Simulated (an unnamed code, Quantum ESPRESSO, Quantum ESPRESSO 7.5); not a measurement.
**2H-ZrBr2, 1 layer: biaxial strain by an ASE script**

Wanted: deformation of the bands of 2H-ZrBr2, 1 layer, driven from Python.

Calculated with Quantum ESPRESSO 7.5; plane-wave DFT, PBE, GBRV ultrasoft pseudopotentials (geometry by the unnamed code with PAW datasets; geometry under PBE).

## Step 1: Starting point

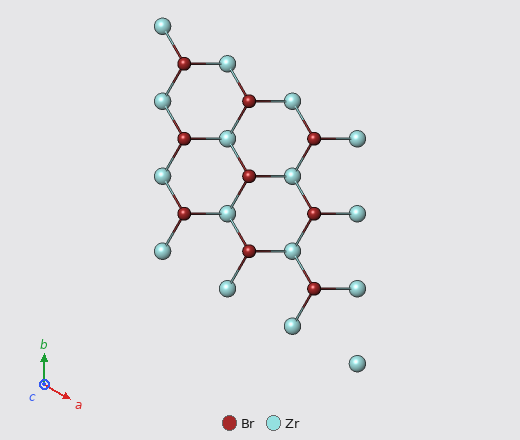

The cell as given, from above (bromine red, zirconium light teal). 3×3×1 cells are drawn. Bonds to atoms that aren't drawn are left out. Some periodic images of atoms are drawn too.

The cell holds 3 atoms: 2 Br and 1 Zr. Its edges and angles: a = 3.798 Å, b = 3.798 Å, c = 18.742 Å, α = 90.0°, β = 90.0°, γ = 120.0°. It derives from ZrBr2. Vacuum lies along c.

This sheet is a model structure: its symmetry is held, and its stability is not tested here.

## Step 2: Relaxation with the unnamed code

A relaxation in the unnamed code fixes the structure of this slab for the runs on it.

input.yaml reads:

```yaml
crystal:
  lattice:
    - [3.7983, 0.0, 0.0]
    - [-1.89915, 3.2894242912, 0.0]
    - [0.0, 0.0, 18.7415390523]
  atoms:
    - { symbol: Br, position: [0.3333333333, 0.6666666667, 0.4001805817] }
    - { symbol: Zr, position: [0.0, 0.0, 0.5] }
    - { symbol: Br, position: [0.3333333333, 0.6666666667, 0.5998194183] }
kpoints:
  mp_grid: { grid: [12, 12, 1] }
hamiltonian:
  xc: pbe
scf:
  occupations: { method: fermi_dirac, width: 0.05 }
  convergence: { dr2_threshold: 1.0e-08 }
efield:
  axis: 3
  dipole_correction: true
  ramp_position: 0.97
  ramp_width: 0.04
relax:
  f_tol: 0.01
  cell: { fix: [c, alpha, beta] }
output:
  write_potential: true
  write_density: true
  volumetric_format: npy
```

The run is started by

```bash
> dft run input.yaml --threads 4 --pin off --max-ram 8192MiB --backend cpu --events-out ev --progress --plain --runs-dir out
```

Numbers of over 12 decimals in the logs are rounded to 6 here.

Log:

```text
Warning: relax.cell: scf.convergence.dr2_threshold = 1e-8 eV is looser than the 3e-10 eV advised for a relaxation that steers and ends on the stress (1e-10 eV for each atom of the cell: 3). What an SCF threshold leaves in a stress goes as its square root, and in the free energy as the threshold itself, and one threshold admits the most on a small cell: [figures from the program's tests cut] Set scf.convergence.dr2_threshold to 3e-10 eV or tighter. The threshold is an SCF's pass mark: one that does not reach it within its budget of iterations ends unconverged, or closes short of it on a stop that the run arms, and scf.convergence.dr2_threshold's page says what that costs each kind of run
Engine: dft, aarch64-unknown-linux-gnu
Pseudopotentials: kind: paw
Pseudopotential: Br, paw, valence charge 7, recommended cutoff 420 eV (normal), Br.paw
Pseudopotential: Zr, paw, valence charge 12, recommended cutoff 420 eV (normal), Zr.paw
Functional definition: PBE
  parameter kappa = 0.804
  parameter beta = 0.066725
  exchange = pbe_x(kappa = kappa, mu = beta*pi^2/3)
  correlation = pbe_c(beta = beta)
Crystal: 3 atoms, lattice volume = 234.161 Å³
Basis set: ecut = 420 eV, 4611 PW (Γ), exchange–correlation on 54×54×256 points (8 copies of the dense FFT grid, shifted against one another)
Bands: 17, of which v1, the nominal top of the filled ones, is band 13 counted from 1 (12 counted from 0)
Symmetry: 6 space group operations
k-points: 19 of 144 (time reversal used)
Non-local potential: Br, projectors of the file, l = 0: 2, l = 1: 2, l = 2: 2
Non-local potential: Zr, projectors of the file, l = 0: 3, l = 1: 2, l = 2: 2, l = 3: 2
PAW form: soft (Blöchl's): semilocal exchange-correlation on the pseudo side does not see the compensation charge
PAW one-centre angular grid: Br, 110 points (default); XC on 64 Gauss nodes
PAW one-centre angular grid: Zr, 590 points (default); XC on 64 Gauss nodes
Initial density: superposition of atomic densities (neutral atoms: chi_scale 0, normalization atom), corrected by the library's trained network
Initial wavefunctions: pseudopotential atomic-orbital guess
Functional: x = pbe(κ = 0.804, μ = 0.219515), c = pbe(β = 0.066725)
SCF iter   1: F=—  HF=-9753.801635 eV  |F-HF|=—  |Δ(HF+E_count)|=         —  Δρ=2.05e-3  dr2=9.21e-3  ethr=1.77e-3  p=0.000 e·Å  D=3.36e-4 V/Å  ΔV_dip=-0.01 eV  dr2_dipole=5.34e-7  V_vac-E_F(+/−)=3.46/3.47 eV  ⟨swp⟩=7.5  Hψ=2037  notcnv=0
efield: sawtooth ramp at fractional position 0.9700 (set: `efield.ramp_position`, or a place that a band, a saddle search or an elastic batch's reference lends), width 0.0400; the density the first Hamiltonian is built on has a dipole p = 0.000 e·Å; the dipole correction subtracts the counter field D = 3.36e-4 V/Å, which shifts the + side's vacuum level by -0.01 eV against the − side's; the planar-averaged density in the ramp window peaks in size at 2.4e-5 e/Å³
preconditioner: auto → none  [insulator: Δε(μ)=0.850 eV  Ē_g=5.787 eV  σ=0.050 eV  W_gap=1.00  n_scr=10 (ndim 8)  ℏωp=9.1 eV  f_vac=0.608  D(μ)=0.00/eV (n_scr^D=0)  ε∞_Penn≈3.5]
SCF iter   2: F=—  HF=-9753.806632 eV  |F-HF|=—  |Δ(HF+E_count)|=   5.00e-3  Δρ=1.06e-3  dr2=4.37e-3  ethr=3.54e-5  p=-0.000 e·Å  D=-1.18e-4 V/Å  ΔV_dip=0.00 eV  dr2_dipole=1.16e-6  V_vac-E_F(+/−)=3.48/3.47 eV  ⟨swp⟩=2.6  Hψ=800  notcnv=0
SCF iter   3: F=—  HF=-9753.807036 eV  |F-HF|=—  |Δ(HF+E_count)|=   4.04e-4  Δρ=7.18e-4  dr2=1.66e-3  ethr=1.68e-5  p=0.000 e·Å  D=3.42e-4 V/Å  ΔV_dip=-0.01 eV  dr2_dipole=2.02e-6  V_vac-E_F(+/−)=3.59/3.59 eV  ⟨swp⟩=2.0  Hψ=495  notcnv=0
SCF iter   4: F=—  HF=-9753.807483 eV  |F-HF|=—  |Δ(HF+E_count)|=   4.47e-4  Δρ=3.59e-4  dr2=2.09e-4  ethr=6.37e-6  p=-0.000 e·Å  D=-2.20e-4 V/Å  ΔV_dip=0.00 eV  dr2_dipole=1.63e-6  V_vac-E_F(+/−)=3.59/3.58 eV  ⟨swp⟩=2.0  Hψ=454  notcnv=0
SCF iter   5: F=—  HF=-9753.807838 eV  |F-HF|=—  |Δ(HF+E_count)|=   3.55e-4  Δρ=1.19e-4  dr2=4.69e-5  ethr=8.05e-7  p=0.001 e·Å  D=6.82e-4 V/Å  ΔV_dip=-0.01 eV  dr2_dipole=1.18e-5  V_vac-E_F(+/−)=3.60/3.61 eV  ⟨swp⟩=2.1  Hψ=473  notcnv=0
SCF iter   6: F=—  HF=-9753.807942 eV  |F-HF|=—  |Δ(HF+E_count)|=   1.04e-4  Δρ=4.55e-5  dr2=5.39e-6  ethr=1.80e-7  p=-0.000 e·Å  D=-1.98e-4 V/Å  ΔV_dip=0.00 eV  dr2_dipole=1.03e-6  V_vac-E_F(+/−)=3.61/3.61 eV  ⟨swp⟩=2.6  Hψ=552  notcnv=0
SCF iter   7: F=—  HF=-9753.808045 eV  |F-HF|=—  |Δ(HF+E_count)|=   1.02e-4  Δρ=1.56e-5  dr2=4.29e-7  ethr=2.07e-8  p=-0.000 e·Å  D=-4.44e-5 V/Å  ΔV_dip=0.00 eV  dr2_dipole=5.12e-8  V_vac-E_F(+/−)=3.61/3.61 eV  ⟨swp⟩=2.4  Hψ=501  notcnv=0
SCF iter   8: F=—  HF=-9753.808046 eV  |F-HF|=—  |Δ(HF+E_count)|=   1.05e-6  Δρ=2.84e-6  dr2=1.36e-8  ethr=1.65e-9  p=-0.000 e·Å  D=-9.79e-6 V/Å  ΔV_dip=0.00 eV  dr2_dipole=1.84e-9  V_vac-E_F(+/−)=3.61/3.61 eV  ⟨swp⟩=2.3  Hψ=544  notcnv=0
SCF iter   9: F=-9753.808046 eV  HF=-9753.808046 eV  |F-HF|=5.74e-9  |Δ(HF+E_count)|=   4.27e-8  Δρ=5.07e-7  dr2=7.51e-10  ethr=3.85e-11  p=0.000 e·Å  D=1.67e-6 V/Å  ΔV_dip=-0.00 eV  dr2_dipole=1.82e-12  V_vac-E_F(+/−)=3.61/3.61 eV  ⟨swp⟩=9.7  Hψ=2227  notcnv=0
SCF 1 converged in 9 iterations: F = -9753.808046 eV  dr2 = 7.51e-10
  greatest PAW one-centre occupation: 0.995 electrons in one spin orbital (limit 2), on the Zr atom at site 1 (counted from 0), in its partial waves of l = 0
relax step   1: F+E_penalty+E_count = -9753.80804588 eV  Δ(F+E_penalty+E_count) = +0.000e0 eV  max|allowed force component| = 8.226e-1 eV/Å  Δτ_max = 0.0000 Å  P = -2.666 GPa  Ω = 234.161 Å³  fix = [c, alpha, beta]  reactions: c -2.106 GPa  (9 SCF iters, accepted)
Crystal: 3 atoms, lattice volume = 211.968 Å³
Basis set: ecut = 420 eV, 4107 PW (Γ), exchange–correlation on 54×54×256 points (8 copies of the dense FFT grid, shifted against one another)
Initial density: handed on by an earlier stage of this run
Initial wavefunctions: those handed on with the density
iter 1 solved again at ethr=1.66e-3 eV; its pass at ethr=3.10e-3 eV (dr2=4.30e-1 eV) is discarded
SCF iter   1: F=—  HF=-9754.186216 eV  |F-HF|=—  |Δ(HF+E_count)|=         —  Δρ=6.57e-3  dr2=4.31e-1  ethr=1.66e-3  p=0.000 e·Å  D=1.67e-6 V/Å  ΔV_dip=-0.00 eV  dr2_dipole=1.80e-13  V_vac-E_F(+/−)=3.85/3.85 eV  ⟨swp⟩=1.0  Hψ=2564  notcnv=0
[...]
SCF iter  10: F=-9754.125612 eV  HF=-9754.125612 eV  |F-HF|=5.22e-10  |Δ(HF+E_count)|=   3.10e-9  Δρ=2.46e-7  dr2=4.09e-10  ethr=3.85e-11  p=0.000 e·Å  D=2.64e-6 V/Å  ΔV_dip=-0.00 eV  dr2_dipole=1.53e-10  V_vac-E_F(+/−)=3.38/3.38 eV  ⟨swp⟩=9.9  Hψ=2262  notcnv=0
SCF 3 converged in 10 iterations: F = -9754.125612 eV  dr2 = 4.09e-10
relax step   3: F+E_penalty+E_count = -9754.12561160 eV  Δ(F+E_penalty+E_count) = -2.559e-2 eV  max|allowed force component| = 1.961e-1 eV/Å  Δτ_max = 0.1282 Å  P = +0.087 GPa  Ω = 200.416 Å³  energy of the carried Pulay correction = +1.102e-3 eV  fix = [c, alpha, beta]  reactions: c -0.589 GPa  (10 SCF iters, accepted)
[...]
relax step   4: F+E_penalty+E_count = -9754.14131028 eV  Δ(F+E_penalty+E_count) = -1.570e-2 eV  max|allowed force component| = 3.737e-2 eV/Å  Δτ_max = 0.0442 Å  P = -0.118 GPa  Ω = 206.738 Å³  energy of the carried Pulay correction = +8.830e-4 eV  fix = [c, alpha, beta]  reactions: c -0.107 GPa  (8 SCF iters, accepted)
[...]
relax step   5: F+E_penalty+E_count = -9754.14170934 eV  Δ(F+E_penalty+E_count) = -3.991e-4 eV  max|allowed force component| = 2.134e-3 eV/Å  Δτ_max = 0.0025 Å  P = +0.002 GPa  Ω = 206.001 Å³  energy of the carried Pulay correction = +9.083e-4 eV  fix = [c, alpha, beta]  reactions: c +0.005 GPa  (7 SCF iters, accepted)
Basis set: ecut = 420 eV, 3957 PW (Γ), exchange–correlation on 48×48×256 points (8 copies of the dense FFT grid, shifted against one another)
Initial wavefunctions: pseudopotential atomic-orbital guess (no wavefunctions were taken with the density)
iter 1 solved again at ethr=5.04e-7 eV; its pass at ethr=3.10e-3 eV (dr2=1.31e-4 eV) is discarded
SCF iter   1: F=—  HF=-9754.140765 eV  |F-HF|=—  |Δ(HF+E_count)|=         —  Δρ=5.28e-5  dr2=6.83e-7  ethr=5.04e-7  p=-0.000 e·Å  D=-1.99e-6 V/Å  ΔV_dip=0.00 eV  dr2_dipole=9.04e-11  V_vac-E_F(+/−)=3.31/3.31 eV  ⟨swp⟩=4.1  Hψ=3264  notcnv=0
efield: sawtooth ramp at fractional position 0.9700 (set: `efield.ramp_position`, or a place that a band, a saddle search or an elastic batch's reference lends), width 0.0400; the density the first Hamiltonian is built on has a dipole p = -0.000 e·Å; the dipole correction subtracts the counter field D = -1.99e-6 V/Å, which shifts the + side's vacuum level by +0.00 eV against the − side's; the planar-averaged density in the ramp window peaks in size at 7.6e-8 e/Å³
preconditioner: auto → none  [insulator: Δε(μ)=0.906 eV  Ē_g=9.284 eV  σ=0.050 eV  W_gap=1.00  n_scr=10 (ndim 8)  ℏωp=11.0 eV  f_vac=0.612  D(μ)=0.00/eV (n_scr^D=0)  ε∞_Penn≈2.4]
SCF iter   2: F=—  HF=-9754.140753 eV  |F-HF|=—  |Δ(HF+E_count)|=   1.20e-5  Δρ=2.68e-5  dr2=1.70e-7  ethr=2.63e-9  p=0.000 e·Å  D=4.31e-6 V/Å  ΔV_dip=-0.00 eV  dr2_dipole=5.65e-10  V_vac-E_F(+/−)=3.31/3.31 eV  ⟨swp⟩=2.9  Hψ=588  notcnv=0
SCF iter   3: F=—  HF=-9754.140754 eV  |F-HF|=—  |Δ(HF+E_count)|=   8.75e-7  Δρ=4.82e-6  dr2=2.61e-7  ethr=6.55e-10  p=-0.000 e·Å  D=-3.81e-5 V/Å  ΔV_dip=0.00 eV  dr2_dipole=3.69e-8  V_vac-E_F(+/−)=3.31/3.31 eV  ⟨swp⟩=2.4  Hψ=558  notcnv=0
SCF iter   4: F=—  HF=-9754.140754 eV  |F-HF|=—  |Δ(HF+E_count)|=   4.56e-8  Δρ=1.80e-6  dr2=2.08e-8  ethr=6.55e-10  p=0.000 e·Å  D=1.58e-5 V/Å  ΔV_dip=-0.00 eV  dr2_dipole=6.89e-9  V_vac-E_F(+/−)=3.31/3.31 eV  ⟨swp⟩=2.0  Hψ=454  notcnv=0
SCF iter   5: F=-9754.140754 eV  HF=-9754.140754 eV  |F-HF|=5.13e-9  |Δ(HF+E_count)|=   1.10e-9  Δρ=9.98e-7  dr2=5.49e-9  ethr=3.85e-11  p=-0.000 e·Å  D=-6.00e-6 V/Å  ΔV_dip=0.00 eV  dr2_dipole=8.38e-10  V_vac-E_F(+/−)=3.31/3.31 eV  ⟨swp⟩=11.2  Hψ=2489  notcnv=0
SCF 6 converged in 5 iterations: F = -9754.140754 eV  dr2 = 5.49e-9
relax step   6: F+E_penalty+E_count = -9754.14075386 eV  Δ(F+E_penalty+E_count) = +9.555e-4 eV  max|allowed force component| = 2.208e-3 eV/Å  Δτ_max = 0.0000 Å  P = +0.002 GPa  Ω = 206.001 Å³  fix = [c, alpha, beta]  reactions: c +0.006 GPa  stress off target by 5.66e-4 GPa on what of the cell is left free  SCF on the basis re-selected at this cell (its energy is not comparable with the rows above)  (5 SCF iters)
basis re-selected at this cell: Δ(F+E_penalty+E_count) = +9.555e-4 eV, ΔP = +0.000 GPa vs the last step (what re-selecting the basis moved, of the pressure what is left beyond the Pulay correction that the steps carried, after the strain that the cell walked since its last selection, with what the two solves' SCF thresholds leave and, on support functions, any second-order correction that the steps lacked; it is no measure of the basis error at this ecutwfc). The dense FFT grid was sized anew with the basis: this SCF ran on 24×24×128 points, the steps before it on 27×27×128, so part of this shift can come from that change (see relax.cell in the input reference). [rest of the remark cut]
WARN: The output density's exchange-correlation potential varies sharply where the density is thin. Do not read a vacuum level from v_tot or v_xc, or from such a field of the output density. On a cell that repeats whose density bears no net charge and no dipole along the vacuum's axis use v_es (v_loc + v_h of the components); under efield.dipole_correction with no amplitude use v_es + v_field, which holds any externa [...]
SCF converged after 5 iterations
Free energy (F): -9754.140754 eV
Harris-Foulkes:  -9754.140754 eV  (|F-HF|=5.13e-9)
Internal energy: -9754.140742 eV  (E = F + TS)
E sigma→0 (E₀):  -9754.140748 eV
Entropy (-TS):   -0.000012 eV (-0.004 meV/atom)
Fermi energy:    1.409464 eV
Dipole field:    D = 0.000032 V/Å  (p = 0.000037 e·Å, saw-weighted, corrected)
Work function:   Φ+ = 3.3085 eV   Φ− = 3.3091 eV
Levels:          The Fermi level and band energies are counted from a zero that moves with the ramp; work functions are not
--- Per-component energies (eV) ---
  E_band       = -369.110024
  E_kinetic    = 600.653653
  E_local      = -10414.834595  (includes V_loc(G=0)·N_el)
  E_nonlocal   = 220.549566
  E_hartree    = 4863.419116
  E_xc         = -691.038687
  E_vxc        = -398.765038  (∫ρ·V_xc dr)
  E_paw        = -7447.448524  (= ΣΔE_a)
  E_vpaw       = -103.547848  (= ΣTr[D̂ρ^β])
  E_aug_tail   = 0.000021  (compensation charges beyond the density's cutoff)
  E_efield     = 0.000000  (sawtooth field / dipole correction)
  E_vefield    = -0.000158  (∫n·V_field dr)
  E_ewald      = 3114.558707
  E_smearing   = -0.000012  (= −TS)
  E_closure    = 0.000000  (closes the sum)
  Σ components = -9754.140754   (vs F -9754.140754, Δ=0.00e0)
--- Forces (eV/Å), atoms counted from 1 ---
  atom   1  Br     0.00000000    -0.00000000    -0.00221279
  atom   2  Zr     0.00000000    -0.00000000     0.00007893
  atom   3  Br     0.00000000    -0.00000000     0.00212017
  max |Σ_I F_I| component: 1.37e-5 eV/Å
--- Stress (GPa, compression-positive) ---
        0.000566       0.000000       0.000000
        0.000000       0.000566      -0.000000
        0.000000      -0.000000       0.006133
  P = ⅓ Tr σ = 0.0024 GPa (0.024 kbar)
--- Band table (eV; the first three rows and the last of 19) ---
  k-point 0: bands = [... 9 lower, -2.7384, -2.4679, -2.4679, 0.4399, 2.1527, 2.1527, 2.7501, 2.7501]
  k-point 1: bands = [... 9 lower, -2.7399, -2.6607, -2.5606, 0.4470, 2.0456, 2.2039, 2.6756, 2.8551]
  k-point 2: bands = [... 9 lower, -3.0925, -2.7938, -2.7513, 0.3949, 1.9467, 2.3808, 2.6523, 3.1087]
  k-point 18: bands = [... 9 lower, -4.4235, -4.2007, -3.6441, 1.0171, 2.8449, 3.0421, 3.5182, 4.2451]
--- Relaxed structure (5 steps of the walk, 5 accepted, 1 SCFs on fresh bases) ---
  F+E_penalty+E_count = -9754.14075386 eV   max|allowed force component| = 2.208e-3 eV/Å   (the final SCF, on the basis selected at the relaxed cell)
  cell:  # Å, volume = 206.0008 Å³
    - [3.562595, 0.0, 0]
    - [-1.781298, 3.085298, 0]
    - [0, 0, 18.7415390523]
  atoms:
    - { symbol: Br, position: [0.333333, 0.666667, 0.402411] }
    - { symbol: Zr, position: [0, -2.878355989888596e-17, 0.500000] }
    - { symbol: Br, position: [0.333333, 0.666667, 0.597589] }
```

It took 11 s on 4 threads of Arm Neoverse V1, shared host; peak memory 0.45 GiB.

The steps of the relaxation:

| step | energy less that of the first step (eV) | largest force component (eV/Å) | pressure (GPa) | volume (Å³) |
| --- | --- | --- | --- | --- |
| 1 | 0.0000 | 0.8226 | -2.67 | 234.16 |
| 2 | -0.2920 | 0.5040 | 0.41 | 211.97 |
| 3 | -0.3176 | 0.1961 | 0.09 | 200.42 |
| 4 | -0.3333 | 0.0374 | -0.12 | 206.74 |
| 5 | -0.3337 | 0.0021 | 0.00 | 206.00 |
| 6* | -0.3327 | 0.0022 | 0.00 | 206.00 |

Relaxation steps marked * repeat the geometry before them on a plane-wave basis chosen anew for their cell, so energy and pressure can jump there.

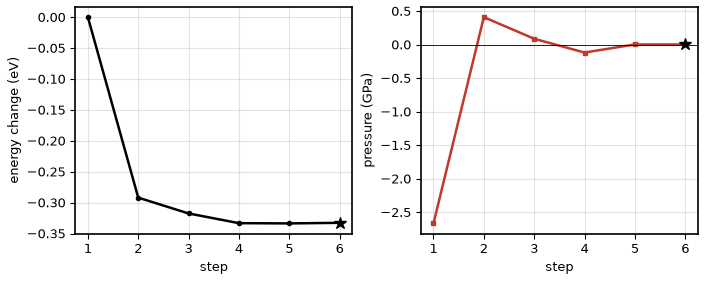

Energy and pressure along the relaxation. Stars mark steps on a basis chosen anew.

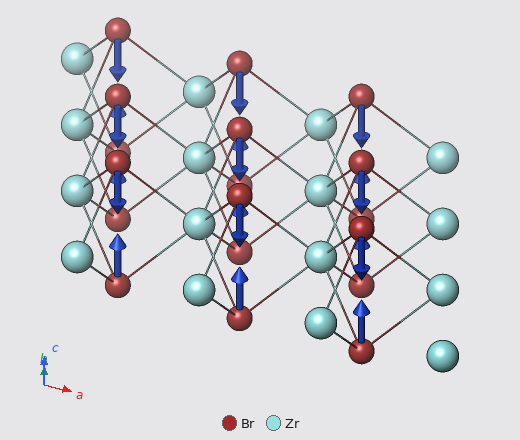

Displacements in the relaxation, exaggerated, measured against the changing cell; the longest in the cell stands for 0.04 Å. Bonds to atoms that aren't drawn are left out. 3×3×1 cells are drawn. Some periodic images of atoms are drawn too.

| cell as run | before | after | change |
| --- | --- | --- | --- |
| a (Å) | 3.798 | 3.563 | -6.2 % |
| b (Å) | 3.798 | 3.563 | -6.2 % |

The atoms that moved most (Å, along periodic axes as changes of fractional coordinates times the final cell, across vacuum about the mean position):

| atom | dx | dy | dz | length |
| --- | --- | --- | --- | --- |
| Br1 | 0.000 | 0.000 | 0.042 | 0.042 |
| Br3 | 0.000 | 0.000 | -0.042 | 0.042 |

The relaxed structure:

```xyz
3
Lattice="3.5626 0.0000 0.0000 -1.7813 3.0853 0.0000 0.0000 0.0000 18.7415" Properties=species:S:1:pos:R:3
Br    0.0000    2.0569    7.5418
Zr    0.0000    0.0000    9.3708
Br    0.0000    2.0569   11.1997
```

Numbers from this step:

| Item | Value |
| --- | --- |
| free energy | -9754.1408 eV |
| Fermi energy | 1.409 eV |
| gap by band count | 0.9062 eV |
| symmetry operations | 6 |
| dipole along the normal | 3.68e-5 e·Å |
| vacuum level at the upper face over a Fermi level inside the gap | 3.308 eV |
| vacuum level at the lower face over a Fermi level inside the gap | 3.309 eV |

(Continued in part 2 of 2.)

[Logs are printed without paths, hosts, clocks, repeated set-up lines and the standing remarks that a program may print on its own settings, such as how far it seeks lower states.]

[Hosts, paths, dates, database ids (printed as entryN), source tags and the programs' standing remarks are cut or masked in the printed files.]

[Maps of the electrostatic potential energy from the unnamed code leave out the sawtooth potential of an applied field or a dipole correction, so their vacuum need not be flat; planar profiles and work functions include it.]
